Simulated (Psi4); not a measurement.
## Energy and gradient calculation, with input and output: P$_{3}$H$_{3}$

- system: P$_{3}$H$_{3}$, SMILES [pH]1[pH][pH]1
- method: PBE0/def2-SVP, RKS (Psi4 1.11)

The geometry comes from this level: GFN2-xTB.

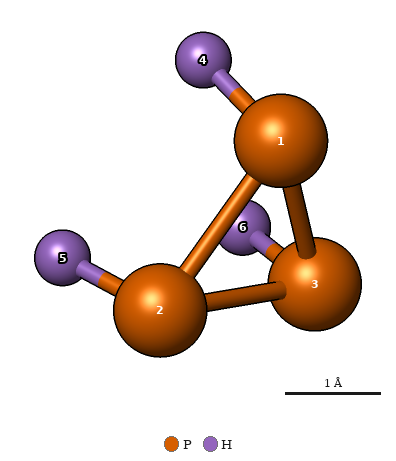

The structure as given in the input (ball-and-stick view, seen at a tilt; atoms are numbered from 1 in the order of the input).

The input (job.json):
```
{
 "schema_name": "qcschema_input",
 "schema_version": 1,
 "molecule": {
  "schema_name": "qcschema_molecule",
  "schema_version": 2,
  "symbols": ["P", "P", "P", "H", "H", "H"],
  "geometry": [-1.66893052, -1.91034304, -1.00278317, 2.39039016, -1.15883675, -0.62141754, -0.12290779, -0.67512356, 2.64074108, -2.37805025, 0.47630547, -1.90212273, 2.35539244, 1.3524203, -1.45860401, -0.57589404, 1.91555868, 2.34420526],
  "molecular_charge": 0,
  "molecular_multiplicity": 1,
  "fix_symmetry": "c1"
 },
 "driver": "gradient",
 "model": {
  "method": "pbe0",
  "basis": "def2-SVP"
 },
 "keywords": {
  "puream": true,
  "e_convergence": 1e-09,
  "d_convergence": 1e-08,
  "scf_type": "pk",
  "dft_radial_points": 99,
  "dft_spherical_points": 590,
  "scf_properties": ["QUADRUPOLE", "MAYER_INDICES", "LOWDIN_CHARGES"]
 }
}
```

Machine: 1 thread of Intel Xeon @ 2.50GHz (Skylake/Cascade Lake), 16 GiB of memory available, shared host.

Launched with:
```bash
psi4 --qcschema job.json -n 1 --memory 1600MB
```

Output:
```
Psi4 1.11 release

gradient() will perform analytic gradient computation.

   => Loading Basis Set <=

    Name: DEF2-SVP
    Role: ORBITAL
    Keyword: BASIS

         ---------------------------------------------------------
                                   SCF
                              RKS Reference
                        1 Threads,   1525 MiB Core
         ---------------------------------------------------------

  ==> Geometry <==

    Molecular point group: c1
    Full point group: C1

    Geometry (in Bohr), charge = 0, multiplicity = 1:

       Center              X                  Y                   Z               Mass
    ------------   -----------------  -----------------  -----------------  -----------------
         P           -1.855873160786    -0.740903709084    -1.320274227793    30.973761998420
         P            2.203447519214     0.010602580916    -0.938908597793    30.973761998420
         P           -0.309850430786     0.494315770916     2.323250022207    30.973761998420
         H           -2.564992890786     1.645744800916    -2.219613787793     1.007825032230
         H            2.168449799214     2.521859630916    -1.776095067793     1.007825032230
         H           -0.762836680786     3.084998010916     2.026714202207     1.007825032230

  Running in c1 symmetry.

  Rotational constants: A =      0.20200  B =      0.20195  C =      0.10827 [cm^-1]
  Rotational constants: A =   6055.72523  B =   6054.24020  C =   3245.91147 [MHz]
  Nuclear repulsion =  197.727106659820123

  Charge       = 0
  Multiplicity = 1
  Electrons    = 48
  Nalpha       = 24
  Nbeta        = 24

  ==> Algorithm <==

  SCF Algorithm Type is PK.
  DIIS enabled.
  MOM disabled.
  Fractional occupation disabled.
  Guess Type is SAD.
  Energy threshold   = 1.00e-09
  Density threshold  = 1.00e-08
  Integral threshold = 1.00e-12

  ==> Primary Basis <==

  Basis Set: DEF2-SVP
    Blend: DEF2-SVP
    Number of shells: 33
    Number of basis functions: 69
    Number of Cartesian functions: 72
    Spherical Harmonics?: true
    Max angular momentum: 2

  ==> DFT Potential <==

   => LibXC <=

    Version 7.1.2

   => Composite Functional: PBE0 <=

    PBE0 Hyb-GGA Exchange-Correlation Functional

    Deriv               =              1
    GGA                 =           TRUE
    Meta                =          FALSE

    Exchange Hybrid     =           TRUE
    MP2 Hybrid          =          FALSE

   => Exchange Functionals <=

    0.7500   Perdew, Burke & Ernzerhof

   => Exact (HF) Exchange <=

    0.2500               HF

   => Correlation Functionals <=

    1.0000   Perdew, Burke & Ernzerhof

   => LibXC Density Thresholds  <==

    XC_HYB_GGA_XC_PBEH:  1.00E-15

   => Molecular Quadrature <=

    Radial Scheme          =       TREUTLER
    Pruning Scheme         =           NONE
    Nuclear Scheme         =       TREUTLER

    Blocking Scheme        =         OCTREE
    BS radius alpha        =              1
    Pruning alpha          =              1
    Radial Points          =             99
    Spherical Points       =            590
    Total Points           =         327451
    Total Blocks           =           2390
    Max Points             =            256
    Max Functions          =             67
    Weights Tolerance      =       1.00E-15

  ==> Integral Setup <==

  Using in-core PK algorithm.
   Calculation information:
      Number of atoms:                   6
      Number of AO shells:              33
      Number of primitives:             69
      Number of atomic orbitals:        72
      Number of basis functions:        69

      Integral cutoff                 1.00e-12
      Number of threads:                 1

  Performing in-core PK
  Using 5834640 doubles for integral storage.
  We computed 148376 shell quartets total.
  Whereas there are 157641 unique shell quartets.

  ==> DiskJK: Disk-Based J/K Matrices <==

    J tasked:                  Yes
    K tasked:                  Yes
    wK tasked:                  No
    Memory [MiB]:              591
    Schwarz Cutoff:          1E-12

  Cached 100.0% of DFT collocation blocks in 0.540 [GiB].

  Minimum eigenvalue in the overlap matrix is 8.1673162680E-03.
  Reciprocal condition number of the overlap matrix is 1.7008750895E-03.
    Using symmetric orthogonalization.

  ==> Pre-Iterations <==

  SCF Guess: Superposition of Atomic Densities via on-the-fly atomic UHF (no occupation information).

   -------------------------
    Irrep   Nso     Nmo
   -------------------------
     A         69      69
   -------------------------
    Total      69      69
   -------------------------

  ==> Iterations <==

                        Total Energy        Delta E     RMS |[F,P]|

   @RKS iter SAD: -1025.03902233329904   -1.02504e+03   0.00000e+00
   @RKS iter   1: -1025.10984050558955   -7.08182e-02   3.40097e-03 DIIS/ADIIS
   @RKS iter   2: -1025.12227850370118   -1.24380e-02   2.65177e-03 DIIS/ADIIS
   @RKS iter   3: -1025.14351511151381   -2.12366e-02   5.37283e-04 DIIS/ADIIS
   @RKS iter   4: -1025.14451403829344   -9.98927e-04   6.40669e-05 DIIS
   @RKS iter   5: -1025.14452726913237   -1.32308e-05   1.80326e-05 DIIS
   @RKS iter   6: -1025.14452845458186   -1.18545e-06   2.38621e-06 DIIS
   @RKS iter   7: -1025.14452847677649   -2.21946e-08   1.27180e-07 DIIS
   @RKS iter   8: -1025.14452847686175   -8.52651e-11   6.64331e-08 DIIS
   @RKS iter   9: -1025.14452847687630   -1.45519e-11   2.12689e-08 DIIS
   @RKS iter  10: -1025.14452847687835   -2.04636e-12   4.57938e-10 DIIS
  Energy and wave function converged.

  ==> Post-Iterations <==

   Electrons on quadrature grid:
      Ntotal   =   48.0000008869 ; deviation = 8.869e-07

    Orbital Energies [Eh]
    ---------------------

    Doubly Occupied:

       1A    -77.211948     2A    -77.211934     3A    -77.211902
       4A     -6.628247     5A     -6.628196     6A     -6.628187
       7A     -4.768486     8A     -4.768214     9A     -4.768205
      10A     -4.766315    11A     -4.766306    12A     -4.766185
      13A     -4.763987    14A     -4.763878    15A     -4.763869
      16A     -0.778091    17A     -0.587613    18A     -0.587553
      19A     -0.465817    20A     -0.346840    21A     -0.346797
      22A     -0.330762    23A     -0.271287    24A     -0.271230

    Virtual:

      25A     -0.026124    26A     -0.022794    27A      0.012554
      28A      0.012610    29A      0.099068    30A      0.099128
      31A      0.243776    32A      0.264642    33A      0.339812
      34A      0.339859    35A      0.377184    36A      0.390160
      37A      0.390181    38A      0.391727    39A      0.430948
      40A      0.430992    41A      0.514377    42A      0.514447
      43A      0.613724    44A      0.613762    45A      0.625230
      46A      0.632381    47A      0.632411    48A      0.638954
      49A      0.652981    50A      0.748666    51A      0.754746
      52A      0.754761    53A      0.772241    54A      0.772278
      55A      0.945426    56A      0.954817    57A      0.954957
      58A      1.061389    59A      1.094420    60A      1.094469
      61A      1.554323    62A      1.554428    63A      1.597351
      64A      1.611417    65A      1.633129    66A      1.633222
      67A      2.114398    68A      2.188145    69A      2.188419

    Final Occupation by Irrep:
              A
    DOCC [    24 ]
    NA   [    24 ]
    NB   [    24 ]

  @RKS Final Energy: -1025.14452847687835

   => Energetics <=

    Nuclear Repulsion Energy =            197.7271066598201230
    One-Electron Energy =               -1811.2539386152552652
    Two-Electron Energy =                 641.6289185380227309
    DFT Exchange-Correlation Energy =     -53.2466150594659595
    Empirical Dispersion Energy =           0.0000000000000000
    VV10 Nonlocal Energy =                  0.0000000000000000
    Total Energy =                      -1025.1445284768783495

Computation Completed

Properties will be evaluated at   0.000000,   0.000000,   0.000000 [a0]

Properties computed using the SCF density matrix

 Multipole Moments:

 ------------------------------------------------------------------------------------
     Multipole            Electronic (a.u.)      Nuclear  (a.u.)        Total (a.u.)
 ------------------------------------------------------------------------------------

 L = 1.  Multiply by 2.5417464519 to convert [e a0] to [Debye]
 Dipole X            :          0.4561807           -0.5935209           -0.1373401
 Dipole Y            :         -2.8523974            3.7128221            0.8604247
 Dipole Z            :          0.7746809           -1.0079867           -0.2333058
 Magnitude           :                                                    0.9020114

 L = 2.  Multiply by 1.3450342976 to convert [e a0^2] to [Debye ang]
 Quadrupole XX       :       -169.0387996          137.7950846          -31.2437151
 Quadrupole XY       :        -17.7890421           17.5721764           -0.2168657
 Quadrupole XZ       :          4.8382246           -4.7806464            0.0575782
 Quadrupole YY       :        -60.4127285           30.4864467          -29.9262818
 Quadrupole YZ       :        -30.2378805           29.8703341           -0.3675464
 Quadrupole ZZ       :       -163.6993034          132.5212304          -31.1780730
 Traceless XX        :        -37.9885225           37.5274974           -0.4610251
 Traceless YY        :         70.6375487          -69.7811405            0.8564081
 Traceless ZZ        :        -32.6490262           32.2536432           -0.3953830

 ------------------------------------------------------------------------------------
  Lowdin Charges: (a.u.)
   Center  Symbol    Alpha    Beta     Spin     Total
       1     P     7.47363  7.47363  0.00000  0.05275
       2     P     7.47363  7.47363  0.00000  0.05275
       3     P     7.47361  7.47361  0.00000  0.05279
       4     H     0.52638  0.52638  0.00000 -0.05276
       5     H     0.52637  0.52637  0.00000 -0.05274
       6     H     0.52639  0.52639  0.00000 -0.05278

  Total alpha = 24.00000, Total beta = 24.00000, Total charge =  0.00000

  Mayer Bond Indices:

  Irrep: 1 Size: 6 x 6

                 1                   2                   3                   4                   5

    1     0.00000000000000     0.99665726417045     0.99666374893906     0.92987082829346     0.00966487521759
    2     0.99665726417045     0.00000000000000     0.99665464024904     0.00966932190142     0.92986379495383
    3     0.99666374893906     0.99665464024904     0.00000000000000     0.00964536615914     0.00966311114869
    4     0.92987082829346     0.00966932190142     0.00964536615914     0.00000000000000    -0.00016241905724
    5     0.00966487521759     0.92986379495383     0.00966311114869    -0.00016241905724     0.00000000000000
    6     0.00963981248588     0.00966158071274     0.92987714512078    -0.00017286465005    -0.00016374625796

                 6

    1     0.00963981248588
    2     0.00966158071274
    3     0.92987714512078
    4    -0.00017286465005
    5    -0.00016374625796
    6     0.00000000000000

  Atomic Valences:

 #  #
 Irrep: 1
      1:    2.942496529106443
      2:    2.942506601987482
      3:    2.942504011616718
      4:    0.948850232646731
      5:    0.948865616004904
      6:    0.948841927411392

	total time  =          9 seconds =       0.15 minutes

         ------------------------------------------------------------
                                   SCF GRAD
         ------------------------------------------------------------

  ==> Geometry <==

    Molecular point group: c1
    Full point group: C1

    Geometry (in Bohr), charge = 0, multiplicity = 1:

       Center              X                  Y                   Z               Mass
    ------------   -----------------  -----------------  -----------------  -----------------
         P           -1.855873160786    -0.740903709084    -1.320274227793    30.973761998420
         P            2.203447519214     0.010602580916    -0.938908597793    30.973761998420
         P           -0.309850430786     0.494315770916     2.323250022207    30.973761998420
         H           -2.564992890786     1.645744800916    -2.219613787793     1.007825032230
         H            2.168449799214     2.521859630916    -1.776095067793     1.007825032230
         H           -0.762836680786     3.084998010916     2.026714202207     1.007825032230

  Nuclear repulsion =  197.727106659820123

  ==> Basis Set <==

  Basis Set: DEF2-SVP
    Blend: DEF2-SVP
    Number of shells: 33
    Number of basis functions: 69
    Number of Cartesian functions: 72
    Spherical Harmonics?: true
    Max angular momentum: 2

  ==> DirectJKGrad: Integral-Direct SCF Gradients <==

    Gradient:                    1
    J tasked:                  Yes
    K tasked:                  Yes
    wK tasked:                  No
    Integrals threads:           1
    Schwarz Cutoff:          1E-12

  ==> DFT Potential <==

   => LibXC <=

    Version 7.1.2

   => Composite Functional: PBE0 <=

    PBE0 Hyb-GGA Exchange-Correlation Functional

    Deriv               =              1
    GGA                 =           TRUE
    Meta                =          FALSE

    Exchange Hybrid     =           TRUE
    MP2 Hybrid          =          FALSE

   => Exchange Functionals <=

    0.7500   Perdew, Burke & Ernzerhof

   => Exact (HF) Exchange <=

    0.2500               HF

   => Correlation Functionals <=

    1.0000   Perdew, Burke & Ernzerhof

   => LibXC Density Thresholds  <==

    XC_HYB_GGA_XC_PBEH:  1.00E-15

   => Molecular Quadrature <=

    Radial Scheme          =       TREUTLER
    Pruning Scheme         =           NONE
    Nuclear Scheme         =       TREUTLER

    Blocking Scheme        =         OCTREE
    BS radius alpha        =              1
    Pruning alpha          =              1
    Radial Points          =             99
    Spherical Points       =            590
    Total Points           =         327451
    Total Blocks           =           2390
    Max Points             =            256
    Max Functions          =             67
    Weights Tolerance      =       1.00E-15

  -Total Gradient:
     Atom            X                  Y                   Z
    ------   -----------------  -----------------  -----------------
       1        0.010663617431     0.016021746504     0.005821469339
       2       -0.016482216300     0.010920296759     0.003264596029
       3        0.000274626594     0.007854780802    -0.018472970709
       4        0.003140726563    -0.011104316846     0.004070184160
       5        0.000320390232    -0.011595418584     0.003783508228
       6        0.002083537226    -0.012098217880     0.001533035163

	total time  =          5 seconds =       0.08 minutes

    Psi4 run time: 0:00:14.07
```

File result.json:
```
{
 "driver": "gradient",
 "model": {
  "method": "pbe0",
  "basis": "def2-SVP"
 },
 "success": true,
 "return_result": [0.010663617430973604, 0.0160217465039246, 0.005821469338971957, -0.01648221629966673, 0.010920296759491771, 0.003264596029148581, 0.00027462659400445417, 0.007854780801733172, -0.018472970709363185, 0.0031407265627938982, -0.011104316846018661, 0.004070184159584357, 0.0003203902324923091, -0.011595418583571382, 0.0037835082283405735, 0.00208353722615719, -0.012098217880362694, 0.001533035162788068],
 "properties": {
  "calcinfo_nbasis": 69,
  "calcinfo_nmo": 69,
  "calcinfo_nalpha": 24,
  "calcinfo_nbeta": 24,
  "calcinfo_natom": 6,
  "nuclear_repulsion_energy": 197.72710665982012,
  "return_energy": -1025.1445284768783,
  "return_gradient": [0.010663617430973604, 0.0160217465039246, 0.005821469338971957, -0.01648221629966673, 0.010920296759491771, 0.003264596029148581, 0.00027462659400445417, 0.007854780801733172, -0.018472970709363185, 0.0031407265627938982, -0.011104316846018661, 0.004070184159584357, 0.0003203902324923091, -0.011595418583571382, 0.0037835082283405735, 0.00208353722615719, -0.012098217880362694, 0.001533035162788068],
  "scf_one_electron_energy": -1811.2539386152553,
  "scf_two_electron_energy": 641.6289185380227,
  "scf_xc_energy": -53.24661505946596,
  "scf_dipole_moment": [-0.13734014632467495, 0.8604247064772195, -0.23330579558738784],
  "scf_total_energy": -1025.1445284768783,
  "scf_total_gradient": [0.010663617430973604, 0.0160217465039246, 0.005821469338971957, -0.01648221629966673, 0.010920296759491771, 0.003264596029148581, 0.00027462659400445417, 0.007854780801733172, -0.018472970709363185, 0.0031407265627938982, -0.011104316846018661, 0.004070184159584357, 0.0003203902324923091, -0.011595418583571382, 0.0037835082283405735, 0.00208353722615719, -0.012098217880362694, 0.001533035162788068],
  "scf_iterations": 10
 }
}
```

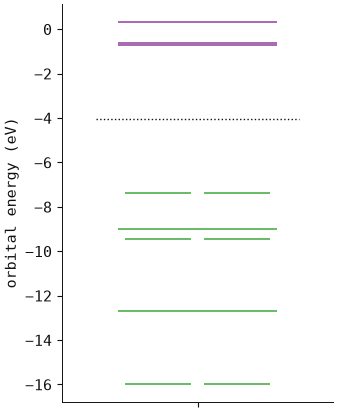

Orbital energies near the frontier; the dotted line parts filled from empty levels, and levels within 0.02 eV of each other stand side by side. Highest filled −7.38 eV, lowest empty −0.71 eV, 6.67 eV apart.

Results in brief:

```json
{"quantity": "outcome", "value": "converged"}
{"quantity": "total energy", "value": "−1025.144528 hartree"}
{"quantity": "basis functions", "value": "69"}
{"quantity": "largest force", "value": "1.034 eV/Å"}
{"quantity": "HOMO", "value": "−7.38 eV"}
{"quantity": "LUMO", "value": "−0.71 eV"}
{"quantity": "dipole moment", "value": "2.29 D"}
{"quantity": "wall time", "value": "16 s"}
{"quantity": "peak memory", "value": "0.82 GiB"}
```
